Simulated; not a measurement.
**CH$_{7}$NO$_{3}$Zr: density, localisation and related maps**

The calculation's input:

```
crystal:
  periodic: [false, false, false]
  atoms:
    - {symbol: C, position_ang: [1.261080, -1.326382, 1.073480]}
    - {symbol: N, position_ang: [0.946125, -0.612712, -0.145219]}
    - {symbol: Zr, position_ang: [-0.579468, 0.688872, -0.488071]}
    - {symbol: O, position_ang: [-2.200653, -0.270458, -0.976725]}
    - {symbol: O, position_ang: [-0.023250, 1.795052, -1.977718]}
    - {symbol: O, position_ang: [-0.901876, 1.618444, 1.182597]}
    - {symbol: H, position_ang: [0.557637, -1.045911, 1.862709]}
    - {symbol: H, position_ang: [1.194450, -2.415506, 0.954023]}
    - {symbol: H, position_ang: [2.265648, -1.091778, 1.447197]}
    - {symbol: H, position_ang: [1.616787, -0.813473, -0.876421]}
    - {symbol: H, position_ang: [-2.645114, -1.095629, -1.148266]}
    - {symbol: H, position_ang: [-0.137822, 2.389817, -2.712490]}
    - {symbol: H, position_ang: [-1.353534, 2.179661, 1.804905]}
basis:
  gaussian: {orbitals: def2-TZVPP}
hamiltonian: {xc: pbe0, dispersion: d4}
output: {orbitals: {seedname: orbitals}}
```

Command:

```sh
dft run in.yaml --threads 8 --pin off --events-out ev --progress --plain --max-ram 18278MiB
```

Geometry: PBE0-D4/def2-TZVP; core potentials replace the inner electrons of Zr.

Level of theory: RKS PBE0-D4/def2-TZVPP.

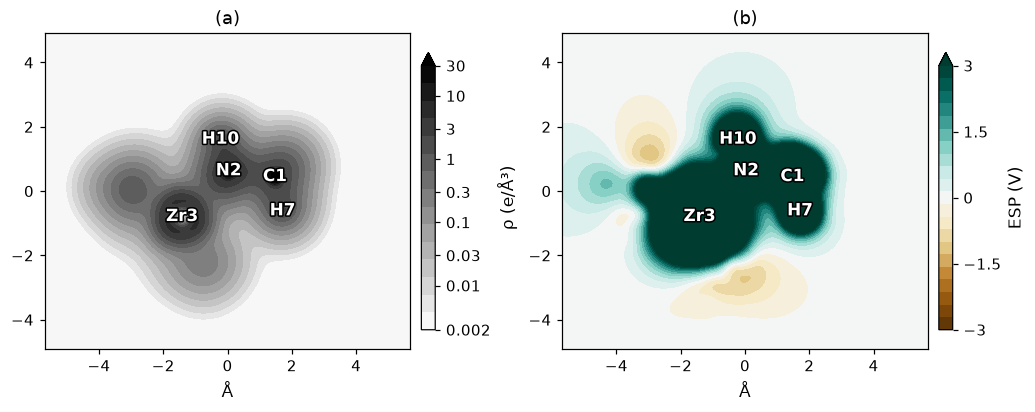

Figure 1. (a) electron density; (b) molecular electrostatic potential on the plane of atoms C1, N2 and H10.

**Read the bonding off the picture.**

The plane passes through C, N, Zr and H nuclei. C–N (1.45 Å): the density is about 1.9 e/Å³ at the midpoint. Zr–N (2.03 Å): ρ is about 0.85 e/Å³ halfway. N–H (1.01 Å): ρ at the midpoint is about 2.9 e/Å³. C–H (1.09 Å): ρ is about 2 e/Å³ halfway. In this plane, outside the dense part of the molecule, the potential is most negative (−1.2 V) near O5, which lies off the plane.

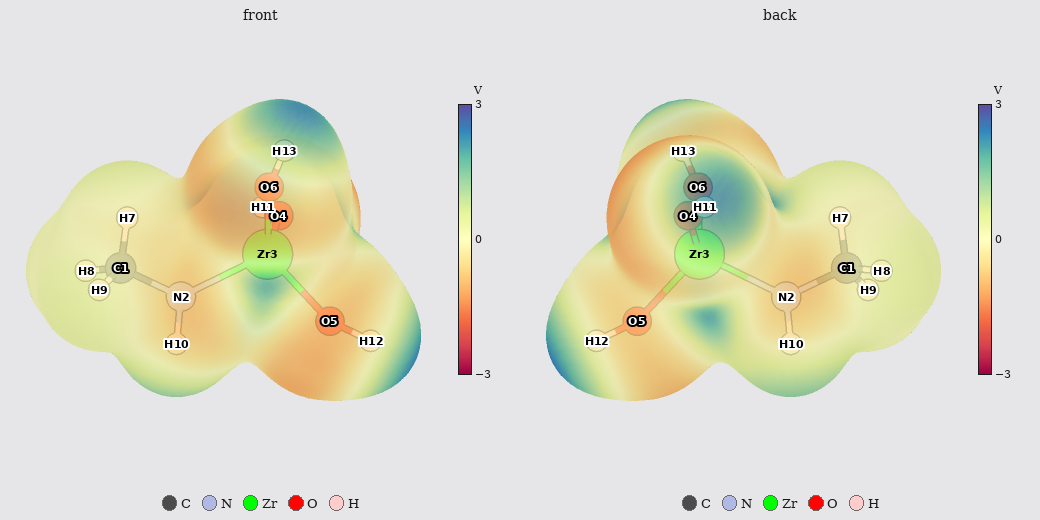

Figure 2. The molecular electrostatic potential painted on the density surface at 0.002 e/bohr³, seen from the front and from behind; red is negative and blue positive.

**Describe the electrostatic potential map.**

The most negative region (about −1.3 V) lies over O4, the most positive (about +2.3 V) over Zr3, H12 and H13. O4 is a likely acceptor of a hydrogen bond.

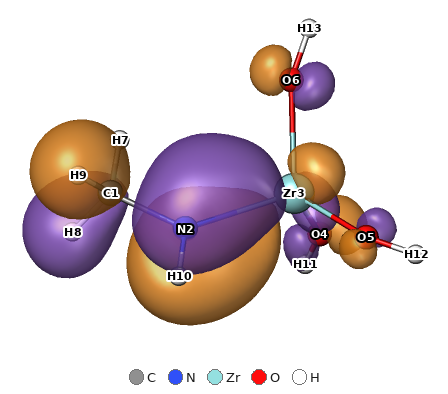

Figure 3. The HOMO at ±0.08 Å⁻³ᐟ² (orange and purple are the two phases), seen at a tilt.

**Describe this orbital and give its energy.**

It lies mainly on N2 (about 55 %), Zr3 (about 15 %) and C1 (about 10 %). Its energy is −6.44 eV.

A run of the PBE0-D4/def2-TZVPP single point behind this (13 atoms in its input) took 2.7 s (wall time) on 8 threads of Arm Neoverse V2. The host was shared with other jobs. The program was a development build.
